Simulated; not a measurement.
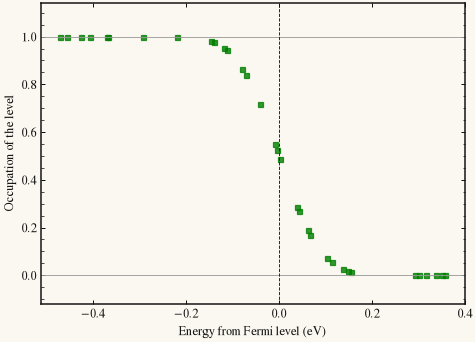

Occupations of the one-electron levels of the k mesh against their energy, from a run on Cu, space group Im-3m (No. 229), 1 atom in the cell, with the program.

Question: Name the smearing function and its width.

Answer: Gaussian smearing with a width of 0.1 eV. The occupations stay between 0 and 1 and die off fast, as an error function; the slope at the Fermi level is 1/(√π × width).

Timing: the run behind this needed 2.8 s of wall time on one thread of Arm Neoverse V1. The host was shared, and the program was a development build.
